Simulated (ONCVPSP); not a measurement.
Pseudopotential generation, with input and output: No

Nobelium (No, Z = 102), core [Xe] 4f14 5d10, reference valence 5f14 6s2 6p6 7s2, valence charge 24. Computed at this level: ONCV potential, PBEsol, scalar-relativistic, made with ONCVPSP 4.0.1.

**Input file**
```
# ATOM AND REFERENCE CONFIGURATION
# atsym  z   nc   nv     iexc    psfile
  No 102.00   13    4  -116133      upf
#
#   n    l    f
    1    0    2.00
    2    0    2.00
    2    1    6.00
    3    0    2.00
    3    1    6.00
    3    2   10.00
    4    0    2.00
    4    1    6.00
    4    2   10.00
    4    3   14.00
    5    0    2.00
    5    1    6.00
    5    2   10.00
    5    3   14.00
    6    0    2.00
    6    1    6.00
    7    0    2.00
#
# PSEUDOPOTENTIAL AND OPTIMIZATION
# lmax
    3
#
#   l,   rc,      ep,       ncon, nbas, qcut
    0    2.10    0.00    3    6    7.40
    1    2.40    0.00    4    8    6.60
    2    2.50    0.03    4    7    3.30
    3    0.85    0.00    4    8   12.50
#
# LOCAL POTENTIAL
# lloc, lpopt,  rc(5),   dvloc0
    4    5    0.65    3.00
#
# VANDERBILT-KLEINMAN-BYLANDER PROJECTORs
# l, nproj, debl
    0    2    3.70
    1    2    2.60
    2    2    3.60
    3    2    3.30
#
# MODEL CORE CHARGE
# icmod, fcfact, rcfact
    1    0.45    0.00
#
# LOG DERIVATIVE ANALYSIS
# epsh1, epsh2, depsh
   -4.00    5.00    0.02
#
# OUTPUT GRID
# rlmax, drl
    6.00    0.01
#
# TEST CONFIGURATIONS
# ncnf
    4
# nvcnf
#   n    l    f
    4
    5    3   14.00
    6    0    2.00
    6    1    6.00
    7    0    1.00
#
    4
    5    3   14.00
    6    0    2.00
    6    1    6.00
    7    0    0.00
#
    4
    5    3   13.00
    6    0    2.00
    6    1    6.00
    7    0    0.00
#
    4
    5    3   14.00
    6    0    2.00
    6    1    5.00
    7    0    2.00
#
```

Command:
```bash
oncvpsp.x < No.dat > No.out
```

**Output (extracts)**
```
ONCVPSP  (Optimized Norm-Conservinng Vanderbilt PSeudopotential)
scalar-relativistic version 4.0.1

#   n    l    f        energy (Ha)
    1    0    2.00    -5.5281276E+03
    2    0    2.00    -1.0769743E+03
    2    1    6.00    -8.5442857E+02
    3    0    2.00    -2.8037395E+02
    3    1    6.00    -2.2010893E+02
    3    2   10.00    -1.7663888E+02
    4    0    2.00    -7.5409366E+01
    4    1    6.00    -5.5851332E+01
    4    2   10.00    -3.9288002E+01
    4    3   14.00    -2.2748620E+01
    5    0    2.00    -1.7415023E+01
    5    1    6.00    -1.1107416E+01
    5    2   10.00    -5.3817628E+00
    5    3   14.00    -2.1332626E-01
    6    0    2.00    -2.3559060E+00
    6    1    6.00    -9.4359502E-01
    7    0    2.00    -1.5275598E-01

Reference configufation results
  iterations    35
  all-electron total energy (Ha)   -3.65840640D+04

Begin loop to  construct optimized pseudo wave functions
and semi-local pseudopoentials for all angular momenta

Calculating optimized projector #   1

 for l=   0

    Fraction of norm inside rc  0.975590
    Optimizing pswf for qcut=   7.39 a_B^-1,  ecut=  27.31 Ha
    Residual kinetic energy error=  1.40D-07 Ha

    Energy error per electron        Cutoff
         Ha          eV             Ha
         0.01000     0.27211       10.73
         0.00100     0.02721       14.49
         0.00010     0.00272       17.32
         0.00001     0.00027       19.44

Calculating optimized projector #   2

 for l=   0

    Fraction of norm inside rc  0.074645
    Optimizing pswf for qcut=   7.39 a_B^-1,  ecut=  27.31 Ha
    Residual kinetic energy error=  4.64D-09 Ha

    Energy error per electron        Cutoff
         Ha          eV             Ha
         0.01000     0.27211        8.08
         0.00100     0.02721       13.46
         0.00010     0.00272       17.35
         0.00001     0.00027       20.43

   Wellstate for l =  1  n =  8
     eigenvalue =   1.6564
     asymptotic potential =   2.1564
     half-point radius =  4.0121

Calculating optimized projector #   1

 for l=   1

    Fraction of norm inside rc  0.925223
    Optimizing pswf for qcut=   6.60 a_B^-1,  ecut=  21.76 Ha
    Residual kinetic energy error=  1.40D-08 Ha

    Energy error per electron        Cutoff
         Ha          eV             Ha
         0.01000     0.27211        5.24
         0.00100     0.02721        7.19
         0.00010     0.00272       13.14
         0.00001     0.00027       16.08

Calculating optimized projector #   2

 for l=   1

    Fraction of norm inside rc  0.216049
    Optimizing pswf for qcut=   6.60 a_B^-1,  ecut=  21.76 Ha
    Residual kinetic energy error=  2.17D-07 Ha

    Energy error per electron        Cutoff
         Ha          eV             Ha
         0.01000     0.27211        5.55
         0.00100     0.02721       13.21
         0.00010     0.00272       16.62
         0.00001     0.00027       18.78

WARNING wellstate: moderately localized bound state found for n= 6 l=  2
WARNING scattering state with energy  0.05000000
WARNING will be used for the first projector

   Wellstate for l =  2  n =  6
     eigenvalue =   0.0500
     asymptotic potential =   0.5500
     half-point radius =  4.9058

   Wellstate for l =  2  n =  9
     eigenvalue =   3.6500
     asymptotic potential =   4.1500
     half-point radius =  4.3494

Calculating optimized projector #   1

 for l=   2

    Fraction of norm inside rc  0.484676
    Optimizing pswf for qcut=   3.30 a_B^-1,  ecut=   5.44 Ha
    Residual kinetic energy error=  4.15D-03 Ha

    Energy error per electron        Cutoff
         Ha          eV             Ha
         0.01000     0.27211        4.72
         0.00100     0.02721        7.93
         0.00010     0.00272       23.30
         0.00001     0.00027       28.03

Calculating optimized projector #   2

 for l=   2

    Fraction of norm inside rc  0.175922
    Optimizing pswf for qcut=   3.30 a_B^-1,  ecut=   5.44 Ha
    Residual kinetic energy error=  2.66D-01 Ha

    Energy error per electron        Cutoff
         Ha          eV             Ha
         0.01000     0.27211        7.20
         0.00100     0.02721       10.98
         0.00010     0.00272       23.71
         0.00001     0.00027       28.97

   Wellstate for l =  3  n =  7
     eigenvalue =   3.0867
     asymptotic potential =   3.5867
     half-point radius =  3.1041

Calculating optimized projector #   1

 for l=   3

    Fraction of norm inside rc  0.394792
    Optimizing pswf for qcut=  12.49 a_B^-1,  ecut=  77.95 Ha
    Residual kinetic energy error=  1.12D-02 Ha

    Energy error per electron        Cutoff
         Ha          eV             Ha
         0.01000     0.27211       79.10
         0.00100     0.02721      303.65
         0.00010     0.00272      374.14
         0.00001     0.00027      486.27

Calculating optimized projector #   2

 for l=   3

    Fraction of norm inside rc  0.043954
    Optimizing pswf for qcut=  12.49 a_B^-1,  ecut=  77.95 Ha
    Residual kinetic energy error=  3.03D-03 Ha

    Energy error per electron        Cutoff
         Ha          eV             Ha
         0.01000     0.27211       67.65
         0.00100     0.02721       87.16
         0.00010     0.00272      150.81
         0.00001     0.00027      315.03

Construct Vanderbilt / Kleinmman-Bylander projectors

B matrix Hermiticity error, ll=   0
   1   2    2.6687E-04

  Orthonormal projector coefficients  3.1537E+01  3.3772E+00

B matrix Hermiticity error, ll=   1
   1   2   -3.4797E-04

  Orthonormal projector coefficients  2.1514E+01  9.8503E-01

B matrix Hermiticity error, ll=   2
   1   2    1.8756E-04

  Orthonormal projector coefficients  1.5064E+01  1.5316E+00

B matrix Hermiticity error, ll=   3
   1   2   -7.4955E-04

  Orthonormal projector coefficients  3.5753E+01  1.0740E+01

Model core correction analysis
  based on d2Exc/dn_idn_j

d2excae - all-electron derivatives

   -1.512967D-02   -1.401045D-02   -9.870151D-03   -8.615720D-04
   -1.399779D-02   -2.058020D-02   -1.588950D-02   -8.890366D-04
   -9.862756D-03   -1.593199D-02   -1.845953D-02   -1.431772D-03
   -1.047271D-03   -1.072465D-03   -2.167241D-03   -9.470257D-04

d2excps - pseudofunction derivatives with no core correction

   -2.550625D-02   -2.125524D-02   -1.353415D-02   -1.300048D-03
   -2.124269D-02   -2.210562D-02   -1.650391D-02   -1.046992D-03
   -1.352678D-02   -1.654643D-02   -1.809903D-02   -1.527982D-03
   -1.486150D-03   -1.230678D-03   -2.264794D-03   -9.590617D-04

rms 2nd derivative error    3.898433E-03

Polynomial model core charge

d2excps - pseudofunction derivatives with core correction

   -1.594910D-02   -1.501448D-02   -1.110626D-02   -8.970466D-04
   -1.500187D-02   -1.715165D-02   -1.456420D-02   -7.502843D-04
   -1.109885D-02   -1.460666D-02   -1.714986D-02   -1.425575D-03
   -1.082780D-03   -9.336837D-04   -2.160972D-03   -9.389864D-04

rms 2nd derivative error    1.192894E-03

Pseudoatom total energy -207.384164

Diagnostic tests using Vanderbilt-Kleinman-Bylander pseudopotentials
  1 or more projectors used as specified by nproj input data

   l    rcore       rmatch      e in        delta e   norm test  slope test

   0   2.1027713   2.1666160  -2.3559060  -0.0000034   1.0001260   1.0001098
   0   2.1027713   2.1666160  -0.1527560   0.0000021   1.0000247   1.0000112

   1   2.4129348   2.4861967  -0.9435950   0.0000000   1.0001089   1.0001094
   1   2.4129348   2.4861967   1.6564050   0.0000209   1.0001807   1.0001807

   2   2.5011139   2.5770532   0.0500000   0.0000011   1.0000414   1.0000414
   2   2.5011139   2.5770532   3.6500000   0.0000449   1.0002021   1.0002021

   3   0.8521125   0.8779845  -0.2133263   0.0004221   1.0003988   1.0004696
   3   0.8521125   0.8779845   3.0866737   0.0004364   1.0009432   1.0009432

 Testing for bound ghosts
   n   l    E NL Schr. Eq   E Basis Diag.   E Cutoff

       0                      -39.643182     29.29  WARNING - GHOST(-)
   1   0       -2.355909       -2.355559     29.29
       0                       -1.263072     29.29  WARNING - GHOST(-)
   2   0       -0.152754       -0.125875     29.29

       1                      -22.480057     52.27  WARNING - GHOST(-)
   2   1       -0.943595       -0.943584     52.27

       2                       -6.708740     41.13  WARNING - GHOST(-)
   3   2       -0.009378        0.007949     41.13

   4   3       -0.212904       -0.170581    533.80

 Testing for highly-localized positive-energy ghosts
       l    <radius>/rc     E Basis Diag.   E Cutoff

       1        0.877585        5.515681     52.27  WARNING - GHOST(+)

Test configuration 0

   n   l     f        eae           eps        diff
   1   0  2.0000-5528.12757170
   2   0  2.0000-1076.97434237
   2   1  6.0000 -854.42856887
   3   0  2.0000 -280.37394504
   3   1  6.0000 -220.10893311
   3   2 10.0000 -176.63887985
   4   0  2.0000  -75.40936600
   4   1  6.0000  -55.85133166
   4   2 10.0000  -39.28800234
   4   3 14.0000  -22.74862039
   5   0  2.0000  -17.41502345
   5   1  6.0000  -11.10741570
   5   2 10.0000   -5.38176275
   5   3 14.0000   -0.21332626   -0.21290412    4.22D-04
   6   0  2.0000   -2.35590598   -2.35590940   -3.43D-06
   6   1  6.0000   -0.94359502   -0.94359502    0.00D+00
   7   0  2.0000   -0.15275598   -0.15275387    2.11D-06

    Total energies and differences
      AE_ref= -3.65840640D+04  AE_tst= -3.65840640D+04  dif=  0.00D+00
      PS_ref= -2.07384164D+02  PS_tst= -2.07384164D+02  dif=  2.84D-13
      PSP excitation error= -2.84D-13

Test configuration 1

   n   l     f        eae           eps        diff
   1   0  2.0000-5528.38645377
   2   0  2.0000-1077.23234421
   2   1  6.0000 -854.68656757
   3   0  2.0000 -280.63118717
   3   1  6.0000 -220.36616549
   3   2 10.0000 -176.89612928
   4   0  2.0000  -75.66671997
   4   1  6.0000  -56.10870620
   4   2 10.0000  -39.54537036
   4   3 14.0000  -23.00590642
   5   0  2.0000  -17.67248881
   5   1  6.0000  -11.36507629
   5   2 10.0000   -5.63975876
   5   3 14.0000   -0.47189210   -0.47155803    3.34D-04
   6   0  2.0000   -2.61605982   -2.61583161    2.28D-04
   6   1  6.0000   -1.20297187   -1.20276843    2.03D-04
   7   0  1.0000   -0.35929402   -0.35928479    9.23D-06

    Total energies and differences
      AE_ref= -3.65840640D+04  AE_tst= -3.65838103D+04  dif=  2.54D-01
      PS_ref= -2.07384164D+02  PS_tst= -2.07130316D+02  dif=  2.54D-01
      PSP excitation error= -1.90D-04

Test configuration 2

   n   l     f        eae           eps        diff
   1   0  2.0000-5528.68566871
   2   0  2.0000-1077.53006487
   2   1  6.0000 -854.98427787
   3   0  2.0000 -280.92764687
   3   1  6.0000 -220.66260776
   3   2 10.0000 -177.19259966
   4   0  2.0000  -75.96335785
   4   1  6.0000  -56.40537446
   4   2 10.0000  -39.84202607
   4   3 14.0000  -23.30242762
   5   0  2.0000  -17.96927260
   5   1  6.0000  -11.66215678
   5   2 10.0000   -5.93733777
   5   3 14.0000   -0.76991086   -0.76971051    2.00D-04
   6   0  2.0000   -2.91651274   -2.91592082    5.92D-04
   6   1  6.0000   -1.50073939   -1.50019568    5.44D-04

    Total energies and differences
      AE_ref= -3.65840640D+04  AE_tst= -3.65833384D+04  dif=  7.26D-01
      PS_ref= -2.07384164D+02  PS_tst= -2.06658093D+02  dif=  7.26D-01
      PSP excitation error= -5.21D-04

Test configuration 3

   n   l     f        eae           eps        diff
   1   0  2.0000-5529.29801123
   2   0  2.0000-1078.15158353
   2   1  6.0000 -855.60553891
   3   0  2.0000 -281.55867272
   3   1  6.0000 -221.29370781
   3   2 10.0000 -177.82346428
   4   0  2.0000  -76.59306804
   4   1  6.0000  -57.03469505
   4   2 10.0000  -40.47135183
   4   3 14.0000  -23.93280336
   5   0  2.0000  -18.59609936
   5   1  6.0000  -12.28519756
   5   2 10.0000   -6.55299118
   5   3 13.0000   -1.34906084   -1.34712802    1.93D-03
   6   0  2.0000   -3.47502449   -3.47861746   -3.59D-03
   6   1  6.0000   -2.01059863   -2.01219673   -1.60D-03

    Total energies and differences
      AE_ref= -3.65840640D+04  AE_tst= -3.65822823D+04  dif=  1.78D+00
      PS_ref= -2.07384164D+02  PS_tst= -2.05604849D+02  dif=  1.78D+00
      PSP excitation error=  2.33D-03

Test configuration 4

   n   l     f        eae           eps        diff
   1   0  2.0000-5528.56494999
   2   0  2.0000-1077.40269704
   2   1  6.0000 -854.85724708
   3   0  2.0000 -280.79402405
   3   1  6.0000 -220.52896488
   3   2 10.0000 -177.05901087
   4   0  2.0000  -75.83017626
   4   1  6.0000  -56.27239842
   4   2 10.0000  -39.70901696
   4   3 14.0000  -23.16880291
   5   0  2.0000  -17.83691714
   5   1  6.0000  -11.53117512
   5   2 10.0000   -5.80811563
   5   3 14.0000   -0.63510844   -0.63683617   -1.73D-03
   6   0  2.0000   -2.78102482   -2.78160637   -5.82D-04
   6   1  5.0000   -1.34581951   -1.34765326   -1.83D-03
   7   0  2.0000   -0.41701669   -0.41682210    1.95D-04

    Total energies and differences
      AE_ref= -3.65840640D+04  AE_tst= -3.65829263D+04  dif=  1.14D+00
      PS_ref= -2.07384164D+02  PS_tst= -2.06243338D+02  dif=  1.14D+00
      PSP excitation error= -3.20D-03
```

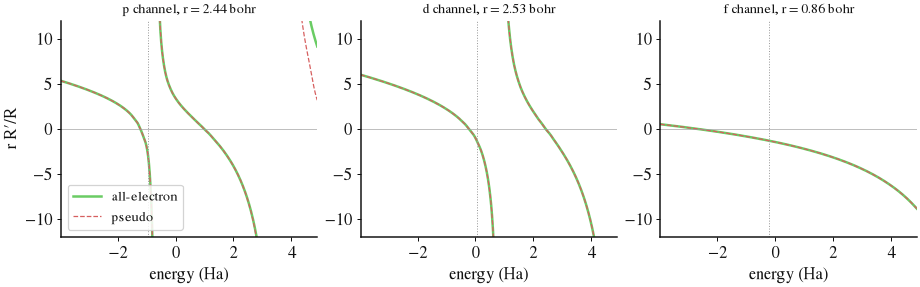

Fig. 1: Logarithmic derivatives r R′/R at the test radius against energy, all-electron atom (solid) and pseudo-atom (dashed). Here R(r) is the radial function. The dotted line marks the reference energy of the channel. Not drawn: s: not judged, the stored energies step over a narrow level.

- Poles, where the radial function vanishes at the test radius: p: all-electron at -0.7 and 3.7 Ha, pseudo at -0.7 and 3.6 Ha; d: all-electron at 0.8 Ha, pseudo at 0.8 Ha; f: all-electron at no energy in the range, pseudo at no energy in the range.
- Zeros of the logarithmic derivative: p: all-electron -1.2 and 1.0 Ha, pseudo -1.2 and 1.0 Ha; d: all-electron -0.2 and 2.4 Ha, pseudo -0.2 and 2.4 Ha; f: all-electron -2.7 Ha, pseudo -2.7 Ha. The potential isn't sound: its ghost test gives GHOST(-) flagged for s at -1078.7 eV, s at -34.4 eV, p at -611.7 eV, d at -182.6 eV; GHOST(+) flagged for p at 150.1 eV.

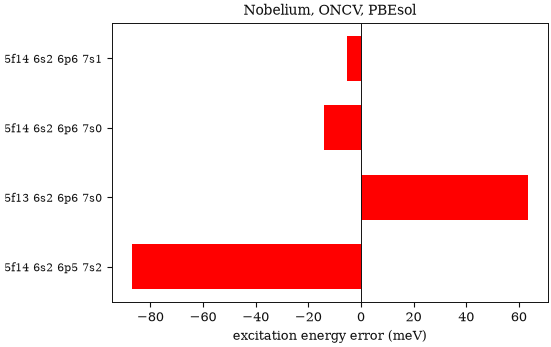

Fig. 2: Errors, all-electron minus pseudo, of the energies of valence configurations relative to the unpolarised reference 5f14 6s2 6p6 7s2.

- Worst configuration: 5f14 6s2 6p5 7s2 (charge +1): the error is -87 meV on an all-electron energy of +30.96 eV relative to the reference, or 0.28 %.
- Configurations within 10 meV and within 50 meV: 1 and 2 of 4.

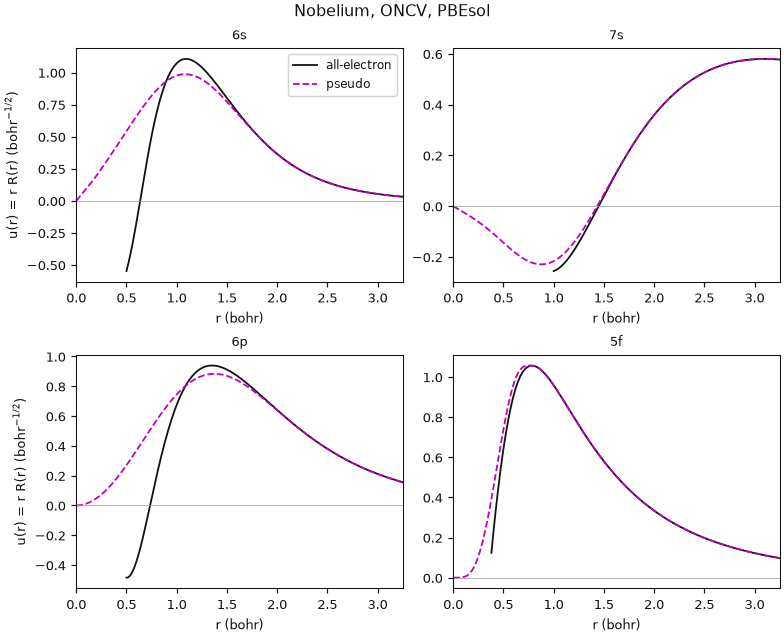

Fig. 3: Partial waves u(r) = r R(r), all-electron (solid) and pseudo (dashed). The innermost oscillations of some all-electron curves aren't drawn. Reference configuration 5f14 6s2 6p6 7s2.

- Matching radii: 6s at 2.10 bohr; 7s at 2.10 bohr; 6p at 2.40 bohr; 5f at 0.85 bohr. The curves merge smoothly, so the plot gives these only roughly.
- Nodes of the pseudo-waves: 6s has no node; 7s has a node at about 1.4 bohr; 6p has no node; 5f has no node. A node in 7s is expected, since a lower shell of the same l is also in the valence and the two must stay orthogonal.

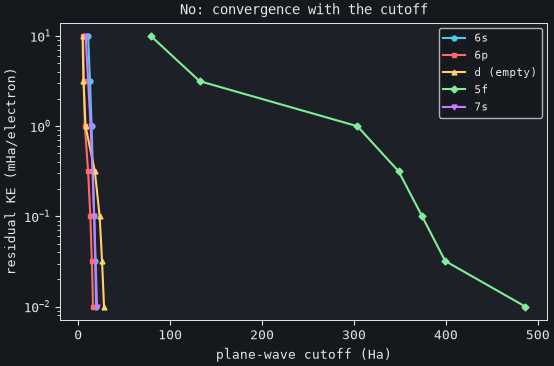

Fig. 4: Residual kinetic energy of the pseudo-waves (the first of each channel, and further valence shells) beyond the plane-wave cutoff, as the generator prints it.

- Hardest wave at 1 mHa per electron: 5f, with rc = 0.85 bohr and qcut = 12.5 1/bohr. The optimisation minimises, but can't always remove, the kinetic energy above qcut²/2 = 78.1 Ha, and a larger rc would as a rule soften the wave at some cost in transferability.
- Cutoffs for 1 mHa per electron: 5f: 304 Ha; 6s: 14 Ha; 7s: 13 Ha; d (empty): 7.9 Ha; 6p: 7.2 Ha.
- Cutoffs for the occupied states: 304 Ha for 1 mHa and 374 Ha for 0.1 mHa per electron. The first is set by 5f.

**Results in brief**

- outcome: generated, with a ghost state
- cutoffs needed: 304 Ha and 374 Ha (the cutoffs at which the residual kinetic energy of the hardest occupied pseudo-wave falls to 1 and 0.1 mHa per electron)
- ghost test: GHOST(-) flagged for s at -1078.7 eV, s at -34.4 eV, p at -611.7 eV, d at -182.6 eV; GHOST(+) flagged for p at 150.1 eV
- largest excitation error: -87 meV (all-electron minus pseudo) for 5f14 6s2 6p5 7s2, out of 4 test configurations
- rms error of d²Exc/dni dnj: 3.90 mHa without and 1.19 mHa with the model core
- range over which the phases arctan(r R′/R) at the test radius agree within 0.05 rad (a looser test near the poles than one of phase shifts): p: up to about 4.6 Ha; d: over the whole range computed; f: over the whole range computed; s: not judged, the stored energies step over a narrow level
- hardware: 1 CPU thread, shared host
- wall time: 6.7 s

**Notes**

The potential has a bound ghost state, so it can't be used as it stands. Warnings of the program, in the generation or the tests: wellstate: moderately localized bound state found for n= 6 l= 2.
